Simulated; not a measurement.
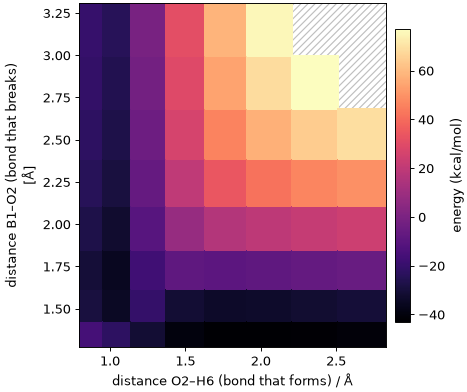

Energy landscape of the reacting system CH5BCl2O (fragments CH₄BClO + ClH where the first distance is long, BCl₂H + CH₄O where the second is long). The first coordinate is: distance O2–H6 (bond that forms); the second: distance B1–O2 (bond that breaks). Relaxed at each point: all other coordinates. Grid: 8 × 8 points. At 3 points there is no value. Points are written as (first, second). Energies are in kcal/mol, from a guessed transition structure relaxed with its forming and breaking bonds held. Energies and slopes of some neighbouring points disagree (a jump in structure or state, or too coarse a mesh). The reference is spin-restricted, so regions where a bond is pulled apart into radicals lie too high. The calculation used an electronic-structure code, RKS B3LYP-D4/def2-SVP.

Drawn: one coloured cell a grid point, hatched blanks where no value was computed. 

**What does the map say about the system?**

The lowest grid point is at (2.055 Å, 1.350 Å), −43 kcal/mol from a guessed transition structure relaxed with its forming and breaking bonds held. It lies at the edge of the scanned range, so the true minimum may lie outside. Some other grid points that lie below all their computed neighbours, which need not make them true minima: (1.031 Å, 1.726 Å) (7 kcal/mol higher). The highest grid point, (2.358 Å, 2.835 Å), lies 120 kcal/mol above the lowest.

Time for the 61 points that were run: 39 min on 1 thread of Arm Neoverse V2 (shared host).
